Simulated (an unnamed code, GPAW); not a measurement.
**CN/Mo(110) in an electric field**

Wanted: the out-of-plane polarisability of CN/Mo(110).

Calculated with GPAW 26.7.0 and the unnamed code; unnamed-code plane waves; slab in vacuum with a dipole correction, relaxation; PAW set soft_1, in the first sound run; inputs show where later runs differ.

## 1. The starting structure

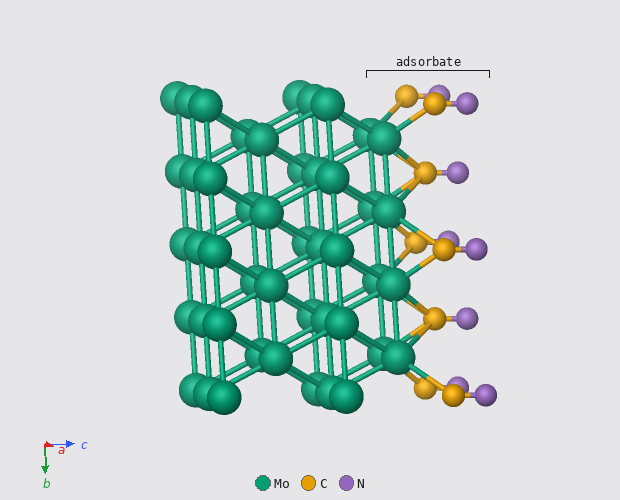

Start, viewed from the side, with the c axis across the page; molybdenum teal, carbon orange, nitrogen purple. 1×2×1 cells are drawn. Some periodic images of atoms are drawn too.

The cell holds 20 atoms: 16 Mo, 2 C and 2 N. Its edges and angles: a = 5.456 Å, b = 5.456 Å, c = 25.538 Å, α = 90.0°, β = 90.0°, γ = 70.5°. Vacuum lies along c.

## 2. Relaxing the atoms

The atoms are relaxed first, since the surface dipole, and with it the work function, follows the positions of the outer layers. The lowest 8 atoms are held at bulk positions and keep their forces.

Contents of input.yaml:

```yaml
crystal:
  lattice:
    - [4.4547727215, -3.15, 0.0]
    - [4.4547727215, 3.15, 0.0]
    - [0.0, 0.0, 25.5382781114]
  atoms:
    - { symbol: Mo, position: [0.0, 0.0, 0.313255262] }
    - { symbol: Mo, position: [0.25, 0.25, 0.4004728242] }
    - { symbol: Mo, position: [0.0, 0.0, 0.4876903865] }
    - { symbol: Mo, position: [0.25, 0.25, 0.5749079487] }
    - { symbol: Mo, position: [0.0, 0.5, 0.313255262] }
    - { symbol: Mo, position: [0.25, 0.75, 0.4004728242] }
    - { symbol: Mo, position: [0.0, 0.5, 0.4876903865] }
    - { symbol: Mo, position: [0.25, 0.75, 0.5749079487] }
    - { symbol: Mo, position: [0.5, 0.0, 0.313255262] }
    - { symbol: Mo, position: [0.75, 0.25, 0.4004728242] }
    - { symbol: Mo, position: [0.5, 0.0, 0.4876903865] }
    - { symbol: Mo, position: [0.75, 0.25, 0.5749079487] }
    - { symbol: Mo, position: [0.5, 0.5, 0.313255262] }
    - { symbol: Mo, position: [0.75, 0.75, 0.4004728242] }
    - { symbol: Mo, position: [0.5, 0.5, 0.4876903865] }
    - { symbol: Mo, position: [0.75, 0.75, 0.5749079487] }
    - { symbol: C, position: [0.0, 0.0, 0.6405395869] }
    - { symbol: C, position: [0.5, 0.5, 0.6405395869] }
    - { symbol: "N", position: [0.0, 0.0, 0.686744738] }
    - { symbol: "N", position: [0.5, 0.5, 0.686744738] }
kpoints:
  mp_grid: { grid: [6, 6, 1] }
hamiltonian:
  xc: pbe
  pseudopotentials: { kind: paw, paw: { folder: soft_1 } }
scf:
  occupations: { method: fermi_dirac, width: 0.1 }
efield:
  axis: 3
  dipole_correction: true
  ramp_width: 0.05
relax:
  f_tol: 0.02
  max_steps: 60
  constraints: [{ sites: [0, 1, 4, 5, 8, 9, 12, 13] }]
output:
  write_potential: true
  write_density: true
  volumetric_format: npy
```

On the command line:

```console
> dft run input.yaml --threads 4 --pin off --max-ram 8192MiB --backend cpu --events-out ev --progress --plain --runs-dir out
```

Numbers of over 12 decimals in the logs are rounded to 6 here.

The log of the run:

```text
Engine: dft, aarch64-unknown-linux-gnu
Pseudopotentials: kind: paw
Pseudopotential: Mo, paw, valence charge 14, recommended cutoff 420 eV (normal), soft_1/Mo.paw
Pseudopotential: C, paw, valence charge 4, recommended cutoff 420 eV (normal), soft_1/C.paw
Pseudopotential: N, paw, valence charge 5, recommended cutoff 420 eV (normal), soft_1/N.paw
Functional definition: PBE
  parameter kappa = 0.804
  parameter beta = 0.066725
  exchange = pbe_x(kappa = kappa, mu = beta*pi^2/3)
  correlation = pbe_c(beta = beta)
Crystal: 20 atoms, lattice volume = 716.734 Å³
Basis set: ecut = 420 eV, 14005 PW (Γ), exchange–correlation on 80×80×360 points (8 copies of the dense FFT grid, shifted against one another)
Bands: 146, of which v1, the nominal top of the filled ones, is band 121 counted from 1 (120 counted from 0)
Symmetry: 8 space group operations
Space group: Pmm2 (ITA 25), of the structure as read, at distance tolerance 8.9e-5 Å
k-points: 13 of 36
Non-local potential: Mo, projectors of the file, l = 0: 3, l = 1: 2, l = 2: 2, l = 3: 1
Non-local potential: C, projectors of the file, l = 0: 2, l = 1: 2, l = 2: 1
Non-local potential: N, projectors of the file, l = 0: 2, l = 1: 2, l = 2: 1
PAW form: soft (Blöchl's): semilocal exchange-correlation on the pseudo side does not see the compensation charge
PAW one-centre angular grid: Mo, 590 points (default); XC on 64 Gauss nodes
PAW one-centre angular grid: C, 110 points (default); XC on 64 Gauss nodes
PAW one-centre angular grid: N, 110 points (default); XC on 64 Gauss nodes
Initial density: superposition of atomic densities (neutral atoms: chi_scale 0, normalization atom)
Initial wavefunctions: pseudopotential atomic-orbital guess
Functional: x = pbe(κ = 0.804, μ = 0.219515), c = pbe(β = 0.066725)
SCF iter   1: F=—  HF=-80572.815374 eV  |F-HF|=—  |Δ(HF+E_count)|=         —  Δρ=7.88e-2  dr2=1.11e2  ethr=3.10e-3  p=0.000 e·Å  D=3.28e-8 V/Å  ΔV_dip=-0.00 eV  dr2_dipole=3.96e1  V_vac-E_F(+/−)=6.34/6.34 eV  ⟨swp⟩=7.9  Hψ=8934  notcnv=0
efield: sawtooth ramp at fractional position 0.9750 (placed from the atoms, in the widest stretch of the axis that holds none; the zero of the levels goes with the place), width 0.0500; the density the first Hamiltonian is built on has a dipole p = 0.000 e·Å; the dipole correction subtracts the counter field D = 3.28e-8 V/Å, which shifts the + side's vacuum level by -0.00 eV against the − side's; the planar-averaged density in the ramp window peaks in size at 1.4e-6 e/Å³
preconditioner: auto → LDOS  [metal: Δε(μ)=0.036 eV  Ē_g=4.903 eV  σ=0.100 eV  W_gap=0.09  n_scr=126 (ndim 8)  ℏωp=14.5 eV  f_vac=0.524  D(μ)=14.07/eV (n_scr^D=80)  β→1.0]
SCF iter   2: F=—  HF=-80561.190858 eV  |F-HF|=—  |Δ(HF+E_count)|=    1.16e1  Δρ=4.63e-2  dr2=4.62e1  ethr=3.10e-3  p=-0.266 e·Å  D=-6.72e-2 V/Å  ΔV_dip=1.72 eV  dr2_dipole=7.96e-1  V_vac-E_F(+/−)=5.97/4.25 eV  ⟨swp⟩=4.0  Hψ=5315  notcnv=0
SCF iter   3: F=—  HF=-80556.268189 eV  |F-HF|=—  |Δ(HF+E_count)|=    4.92e0  Δρ=1.27e-2  dr2=2.62e0  ethr=3.10e-3  p=-0.283 e·Å  D=-7.14e-2 V/Å  ΔV_dip=1.82 eV  dr2_dipole=3.20e-1  V_vac-E_F(+/−)=6.75/4.93 eV  ⟨swp⟩=3.7  Hψ=4478  notcnv=0
SCF iter   4: F=—  HF=-80555.905105 eV  |F-HF|=—  |Δ(HF+E_count)|=   3.63e-1  Δρ=5.55e-3  dr2=7.24e-1  ethr=1.08e-3  p=-0.395 e·Å  D=-9.96e-2 V/Å  ΔV_dip=2.54 eV  dr2_dipole=1.08e-2  V_vac-E_F(+/−)=7.22/4.68 eV  ⟨swp⟩=3.8  Hψ=4321  notcnv=0
SCF iter   5: F=—  HF=-80555.825201 eV  |F-HF|=—  |Δ(HF+E_count)|=   7.99e-2  Δρ=2.59e-3  dr2=1.40e-1  ethr=2.99e-4  p=-0.405 e·Å  D=-1.02e-1 V/Å  ΔV_dip=2.61 eV  dr2_dipole=1.89e-3  V_vac-E_F(+/−)=7.28/4.67 eV  ⟨swp⟩=2.3  Hψ=3180  notcnv=0
SCF iter   6: F=—  HF=-80555.821190 eV  |F-HF|=—  |Δ(HF+E_count)|=   4.01e-3  Δρ=5.92e-4  dr2=4.13e-3  ethr=5.80e-5  p=-0.423 e·Å  D=-1.07e-1 V/Å  ΔV_dip=2.73 eV  dr2_dipole=7.20e-4  V_vac-E_F(+/−)=7.37/4.65 eV  ⟨swp⟩=2.0  Hψ=2654  notcnv=0
SCF iter   7: F=—  HF=-80555.821943 eV  |F-HF|=—  |Δ(HF+E_count)|=   7.53e-4  Δρ=2.88e-4  dr2=7.41e-4  ethr=1.71e-6  p=-0.426 e·Å  D=-1.08e-1 V/Å  ΔV_dip=2.75 eV  dr2_dipole=1.05e-4  V_vac-E_F(+/−)=7.38/4.64 eV  ⟨swp⟩=2.9  Hψ=3496  notcnv=0
SCF iter   8: F=—  HF=-80555.822107 eV  |F-HF|=—  |Δ(HF+E_count)|=   1.64e-4  Δρ=1.13e-4  dr2=1.30e-4  ethr=3.06e-7  p=-0.428 e·Å  D=-1.08e-1 V/Å  ΔV_dip=2.76 eV  dr2_dipole=5.20e-7  V_vac-E_F(+/−)=7.39/4.64 eV  ⟨swp⟩=2.5  Hψ=2816  notcnv=0
SCF iter   9: F=-80555.822128 eV  HF=-80555.822122 eV  |F-HF|=6.43e-6  |Δ(HF+E_count)|=   1.48e-5  Δρ=3.06e-5  dr2=6.39e-6  ethr=4.13e-9  p=-0.428 e·Å  D=-1.08e-1 V/Å  ΔV_dip=2.76 eV  dr2_dipole=7.83e-7  V_vac-E_F(+/−)=7.39/4.63 eV  ⟨swp⟩=12.4  Hψ=19648  notcnv=0
SCF 1 converged in 9 iterations: F = -80555.822128 eV  dr2 = 6.39e-6
  greatest PAW one-centre occupation: 0.999 electrons in one spin orbital (limit 2), on the Mo atom at site 9 (counted from 0), in its partial waves of l = 0
relax step   1: F+E_penalty+E_count = -80555.82212795 eV  Δ(F+E_penalty+E_count) = +0.000e0 eV  max|allowed force component| = 1.575e0 eV/Å  Δτ_max = 0.0000 Å  (9 SCF iters, dr2 threshold 1.00e-5 eV, accepted)
Initial density: handed on by an earlier stage of this run
Initial wavefunctions: those handed on with the density
iter 1 solved again at ethr=1.64e-3 eV; its pass at ethr=3.10e-3 eV (dr2=3.97e0 eV) is discarded
SCF iter   1: F=—  HF=-80556.398953 eV  |F-HF|=—  |Δ(HF+E_count)|=         —  Δρ=2.63e-2  dr2=4.02e0  ethr=1.64e-3  p=-0.428 e·Å  D=-1.08e-1 V/Å  ΔV_dip=2.76 eV  dr2_dipole=7.78e-2  V_vac-E_F(+/−)=7.40/4.65 eV  ⟨swp⟩=1.0  Hψ=7761  notcnv=0
efield: sawtooth ramp at fractional position 0.9750 (handed on by an earlier solve), width 0.0500; the density the first Hamiltonian is built on has a dipole p = -0.428 e·Å; the dipole correction subtracts the counter field D = -1.08e-1 V/Å, which shifts the + side's vacuum level by +2.76 eV against the − side's; the planar-averaged density in the ramp window peaks in size at 6.2e-7 e/Å³
preconditioner: auto → LDOS  [metal: Δε(μ)=0.057 eV  Ē_g=4.721 eV  σ=0.100 eV  W_gap=0.14  n_scr=126 (ndim 8)  ℏωp=14.8 eV  f_vac=0.540  D(μ)=15.41/eV (n_scr^D=90)  β→1.0]
SCF iter   2: F=—  HF=-80556.248907 eV  |F-HF|=—  |Δ(HF+E_count)|=   1.50e-1  Δρ=1.27e-2  dr2=1.51e0  ethr=1.64e-3  p=-0.384 e·Å  D=-9.70e-2 V/Å  ΔV_dip=2.48 eV  dr2_dipole=1.77e-2  V_vac-E_F(+/−)=7.10/4.62 eV  ⟨swp⟩=3.0  Hψ=3657  notcnv=0
[...]
SCF iter   1: F=—  HF=-80556.027412 eV  |F-HF|=—  |Δ(HF+E_count)|=         —  Δρ=5.56e-4  dr2=1.51e-3  ethr=6.18e-6  p=-0.386 e·Å  D=-9.75e-2 V/Å  ΔV_dip=2.49 eV  dr2_dipole=1.57e-4  V_vac-E_F(+/−)=7.12/4.63 eV  ⟨swp⟩=2.1  Hψ=3034  notcnv=0
efield: sawtooth ramp at fractional position 0.9750 (handed on by an earlier solve), width 0.0500; the density the first Hamiltonian is built on has a dipole p = -0.386 e·Å; the dipole correction subtracts the counter field D = -9.75e-2 V/Å, which shifts the + side's vacuum level by +2.49 eV against the − side's; the planar-averaged density in the ramp window peaks in size at 1.8e-6 e/Å³
preconditioner: auto → LDOS  [metal: Δε(μ)=0.011 eV  Ē_g=4.732 eV  σ=0.100 eV  W_gap=0.03  n_scr=126 (ndim 8)  ℏωp=14.8 eV  f_vac=0.540  D(μ)=14.73/eV (n_scr^D=88)  β→1.0]
SCF iter   2: F=—  HF=-80556.027316 eV  |F-HF|=—  |Δ(HF+E_count)|=   9.59e-5  Δρ=2.66e-4  dr2=7.23e-4  ethr=6.23e-7  p=-0.385 e·Å  D=-9.73e-2 V/Å  ΔV_dip=2.49 eV  dr2_dipole=3.19e-5  V_vac-E_F(+/−)=7.12/4.63 eV  ⟨swp⟩=3.0  Hψ=3070  notcnv=0
SCF iter   3: F=—  HF=-80556.027213 eV  |F-HF|=—  |Δ(HF+E_count)|=   1.03e-4  Δρ=1.14e-4  dr2=1.41e-4  ethr=2.99e-7  p=-0.386 e·Å  D=-9.74e-2 V/Å  ΔV_dip=2.49 eV  dr2_dipole=2.24e-6  V_vac-E_F(+/−)=7.12/4.63 eV  ⟨swp⟩=3.0  Hψ=2990  notcnv=0
SCF iter   4: F=—  HF=-80556.027202 eV  |F-HF|=—  |Δ(HF+E_count)|=   1.15e-5  Δρ=2.93e-5  dr2=1.30e-5  ethr=5.83e-8  p=-0.386 e·Å  D=-9.74e-2 V/Å  ΔV_dip=2.49 eV  dr2_dipole=3.94e-7  V_vac-E_F(+/−)=7.12/4.63 eV  ⟨swp⟩=2.7  Hψ=2897  notcnv=0
SCF iter   5: F=—  HF=-80556.027436 eV  |F-HF|=—  |Δ(HF+E_count)|=   2.35e-4  Δρ=1.28e-5  dr2=2.25e-6  ethr=5.36e-9  p=-0.386 e·Å  D=-9.73e-2 V/Å  ΔV_dip=2.49 eV  dr2_dipole=6.65e-8  V_vac-E_F(+/−)=7.12/4.63 eV  ⟨swp⟩=2.3  Hψ=2765  notcnv=0
SCF iter   6: F=—  HF=-80556.027437 eV  |F-HF|=—  |Δ(HF+E_count)|=   9.69e-7  Δρ=4.92e-6  dr2=3.58e-7  ethr=9.30e-10  p=-0.386 e·Å  D=-9.73e-2 V/Å  ΔV_dip=2.49 eV  dr2_dipole=7.30e-10  V_vac-E_F(+/−)=7.12/4.63 eV  ⟨swp⟩=3.1  Hψ=3482  notcnv=0
SCF iter   7: F=-80556.027438 eV  HF=-80556.027438 eV  |F-HF|=1.95e-8  |Δ(HF+E_count)|=   2.44e-7  Δρ=9.09e-7  dr2=1.01e-8  ethr=4.13e-11  p=-0.386 e·Å  D=-9.73e-2 V/Å  ΔV_dip=2.49 eV  dr2_dipole=2.57e-12  V_vac-E_F(+/−)=7.12/4.63 eV  ⟨swp⟩=11.0  Hψ=14900  notcnv=0
SCF 5 converged in 7 iterations: F = -80556.027438 eV  dr2 = 1.01e-8
relax step   5: F+E_penalty+E_count = -80556.02743768 eV  Δ(F+E_penalty+E_count) = -2.079e-4 eV  max|allowed force component| = 1.106e-2 eV/Å  Δτ_max = 0.0045 Å  (7 SCF iters, accepted)
NSCF: frozen V_eff on 13 k-points
the search or the solves at the SCF's close seem to have found levels that the self-consistency loop had missed (the run counts 1). By its estimate they hold 1.02e-10 electrons. The energies and the density leave them out; if the run goes on with those levels, later outputs use occupations computed again with them
WARN: The output density's exchange-correlation potential varies sharply where the density is thin. Do not read a vacuum level from v_tot or v_xc, or from such a field of the output density. On a cell that repeats whose density bears no net charge and no dipole along the vacuum's axis use v_es (v_loc + v_h of the components); under efield.dipole_correction with no amplitude use v_es + v_field, which holds any externa [...]
SCF converged after 7 iterations
Free energy (F): -80556.027438 eV
Harris-Foulkes:  -80556.027438 eV  (|F-HF|=1.95e-8)
Internal energy: -80555.532650 eV  (E = F + TS)
E sigma→0 (E₀):  -80555.780044 eV
Entropy (-TS):   -0.494787 eV (-24.739 meV/atom)
Fermi energy:    4.190807 eV
Dipole field:    D = -0.097340 V/Å  (p = -0.385555 e·Å, saw-weighted, corrected)
Work function:   Φ+ = 7.1163 eV   Φ− = 4.6304 eV
Levels:          The Fermi level and band energies are counted from a zero that moves with the ramp; work functions are not
--- Per-component energies (eV) ---
  E_band       = -4724.408679
  E_kinetic    = 7153.243918
  E_local      = -320468.986934  (includes V_loc(G=0)·N_el)
  E_nonlocal   = 2501.157621
  E_hartree    = 156242.088700
  E_xc         = -3014.696835
  E_vxc        = -3757.197527  (∫ρ·V_xc dr)
  E_paw        = -51845.537594  (= ΣΔE_a)
  E_vpaw       = -2612.847439  (= ΣTr[D̂ρ^β])
  E_aug_tail   = 0.002455  (compensation charges beyond the density's cutoff)
  E_efield     = 0.018765  (sawtooth field / dipole correction)
  E_vefield    = -23.929992  (∫n·V_field dr)
  E_ewald      = 128877.177254
  E_smearing   = -0.494787  (= −TS)
  E_closure    = -0.000000  (closes the sum)
  Σ components = -80556.027438   (vs F -80556.027438, Δ=0.00e0)
--- Forces (eV/Å), atoms counted from 1 ---
  atom   1  Mo    -0.00000000     0.00000000     0.45718425
  atom   2  Mo     0.00000000    -0.00000000    -0.65068859
  atom   3  Mo     0.00000000     0.00000000     0.00889534
  atom   4  Mo     0.00000000     0.00000000     0.00927285
  atom   5  Mo     0.00000000     0.00000000     0.55942013
  atom   6  Mo     0.00000000    -0.00000000    -0.36163367
  atom   7  Mo    -0.00000000    -0.00000000    -0.01105714
  atom   8  Mo    -0.00000000    -0.00000000    -0.01042826
  atom   9  Mo     0.00000000     0.00000000     0.55942013
  atom  10  Mo     0.00000000    -0.00000000    -0.36163367
  atom  11  Mo    -0.00000000    -0.00000000    -0.01105714
  atom  12  Mo     0.00000000    -0.00000000    -0.01042826
  atom  13  Mo     0.00000000     0.00000000     0.45718425
  atom  14  Mo     0.00000000    -0.00000000    -0.65068859
  atom  15  Mo     0.00000000     0.00000000     0.00889534
  atom  16  Mo    -0.00000000     0.00000000     0.00927285
  atom  17  C     -0.00000000    -0.00000000    -0.00034266
  atom  18  C     -0.00000000    -0.00000000    -0.00034266
  atom  19  N     -0.00000000    -0.00000000    -0.00063484
  atom  20  N      0.00000000    -0.00000000    -0.00063484
  max |Σ_I F_I| component: 2.52e-5 eV/Å
--- Band table (eV; the first three rows and the last of 13) ---
  k-point 0: bands = [... 117 lower, 4.5667, 4.7640, 4.8003, 5.0286, 5.0667, 5.1776, 5.1928, 5.3359, ... 21 higher]
  k-point 1: bands = [... 117 lower, 4.4290, 4.5031, 4.6823, 4.6853, 4.8464, 4.9966, 5.0455, 5.1552, ... 21 higher]
  k-point 2: bands = [... 117 lower, 3.7621, 3.8286, 3.9749, 4.2269, 4.3804, 4.6315, 4.6637, 4.8173, ... 21 higher]
  k-point 12: bands = [... 117 lower, 3.3936, 3.4009, 3.4482, 3.4755, 3.5205, 3.5328, 3.8076, 3.9603, ... 21 higher]
--- Relaxed structure (5 steps of the walk, 5 accepted, 0 SCFs on fresh bases) ---
  F+E_penalty+E_count = -80556.02743768 eV   max|allowed force component| = 1.106e-2 eV/Å
  atoms:
    - { symbol: Mo, position: [0.0, 0.0, 0.313255262] }
    - { symbol: Mo, position: [0.25, 0.25, 0.400473] }
    - { symbol: Mo, position: [2.5279495806703715e-19, -2.5279495806703715e-19, 0.486567] }
    - { symbol: Mo, position: [0.25, 0.25, 0.576457] }
    - { symbol: Mo, position: [2.7755575615628914e-17, 0.5, 0.313255262] }
    - { symbol: Mo, position: [0.250000, 0.75, 0.400473] }
    - { symbol: Mo, position: [2.7755575615628914e-17, 0.5, 0.490337] }
    - { symbol: Mo, position: [0.250000, 0.75, 0.572103] }
    - { symbol: Mo, position: [0.5, 2.7755575615628914e-17, 0.313255262] }
    - { symbol: Mo, position: [0.75, 0.250000, 0.400473] }
    - { symbol: Mo, position: [0.5, 2.7755575615628914e-17, 0.490337] }
    - { symbol: Mo, position: [0.75, 0.250000, 0.572103] }
    - { symbol: Mo, position: [0.5, 0.5, 0.313255262] }
    - { symbol: Mo, position: [0.750000, 0.750000, 0.400473] }
    - { symbol: Mo, position: [0.5, 0.5, 0.486567] }
    - { symbol: Mo, position: [0.750000, 0.750000, 0.576457] }
    - { symbol: C, position: [1.5106048514749117e-18, -1.5106048514749125e-18, 0.633827] }
    - { symbol: C, position: [0.5, 0.5, 0.633827] }
    - { symbol: N, position: [1.3779424378308291e-18, -1.377942437830828e-18, 0.680621] }
    - { symbol: N, position: [0.5, 0.5, 0.680621] }
```

It took 4 min on 4 threads of Arm Neoverse V1, shared host; peak memory 2.5 GiB.

The steps of the relaxation:

```tsv
step	energy less that of the first step (eV)	largest force component (eV/Å)
1	0.0000	1.5748
2	-0.1032	0.8467
3	-0.2016	0.1440
4	-0.2051	0.0322
5	-0.2053	0.0111
```

Forces are held to the 8 operations that the run works with; a distortion that breaks them can't arise in this run.

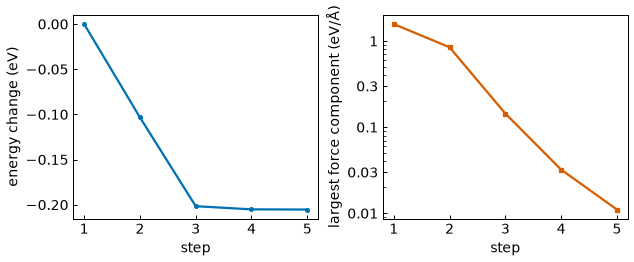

Energy and largest force along the relaxation.

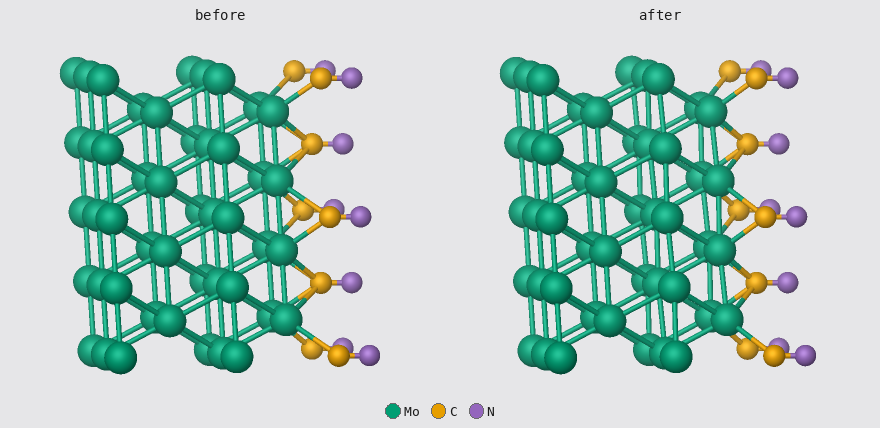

Before and after, at one scale.

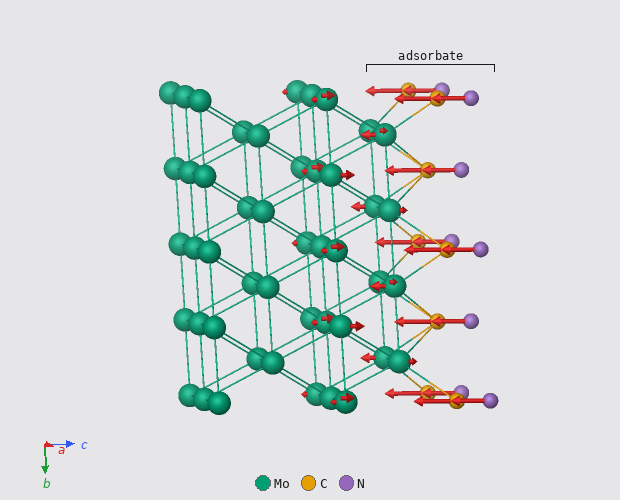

Displacements in the relaxation, exaggerated; the longest in the cell stands for 0.17 Å. 1×2×1 cells are drawn. Some periodic images of atoms are drawn too.

The atoms that moved most (Å):

```tsv
atom	dx	dy	dz	length
C18	0.000	0.000	-0.171	0.171
C17	0.000	0.000	-0.171	0.171
N20	0.000	0.000	-0.156	0.156
N19	0.000	0.000	-0.156	0.156
Mo8	0.000	0.000	-0.072	0.072
Mo12	0.000	0.000	-0.072	0.072
Mo11	0.000	0.000	0.068	0.068
Mo7	0.000	0.000	0.068	0.068
```

The relaxed structure:

```cif
data_structure
_symmetry_space_group_name_H-M 'P 1'
_symmetry_Int_Tables_number 1
_cell_length_a 5.4560
_cell_length_b 5.4560
_cell_length_c 25.5383
_cell_angle_alpha 90.000
_cell_angle_beta 90.000
_cell_angle_gamma 70.529
_cell_volume 716.73
loop_
_atom_site_label
_atom_site_type_symbol
_atom_site_fract_x
_atom_site_fract_y
_atom_site_fract_z
_atom_site_occupancy
Mo1 Mo 0.00000 0.00000 0.31326 1
Mo2 Mo 0.25000 0.25000 0.40047 1
Mo3 Mo 0.00000 0.00000 0.48657 1
Mo4 Mo 0.25000 0.25000 0.57646 1
Mo5 Mo 0.00000 0.50000 0.31326 1
Mo6 Mo 0.25000 0.75000 0.40047 1
Mo7 Mo 0.00000 0.50000 0.49034 1
Mo8 Mo 0.25000 0.75000 0.57210 1
Mo9 Mo 0.50000 0.00000 0.31326 1
Mo10 Mo 0.75000 0.25000 0.40047 1
Mo11 Mo 0.50000 0.00000 0.49034 1
Mo12 Mo 0.75000 0.25000 0.57210 1
Mo13 Mo 0.50000 0.50000 0.31326 1
Mo14 Mo 0.75000 0.75000 0.40047 1
Mo15 Mo 0.50000 0.50000 0.48657 1
Mo16 Mo 0.75000 0.75000 0.57646 1
C17 C 0.00000 0.00000 0.63383 1
C18 C 0.50000 0.50000 0.63383 1
N19 N 0.00000 0.00000 0.68062 1
N20 N 0.50000 0.50000 0.68062 1
```

This step gave:

```yaml
free_energy: -80556.0274 eV
smearing_term_ts: 0.4948 eV
symmetry_operations: 8
upper_work_function: 7.116 eV
lower_work_function: 4.630 eV
dipole_along_the_normal: -0.3856 e·Å
dipole_field: -0.09734 V/Å
vacuum_level_above: 11.31 eV
vacuum_level_below: 8.821 eV
```

[end of part 1 of 3]

[Logs are printed without paths, hosts, clocks, repeated set-up lines and the standing remarks that a program may print on its own settings, such as how far it seeks lower states.]

[Hosts, paths, dates, database ids (printed as entryN), source tags and the programs' standing remarks are cut or masked in the printed files.]
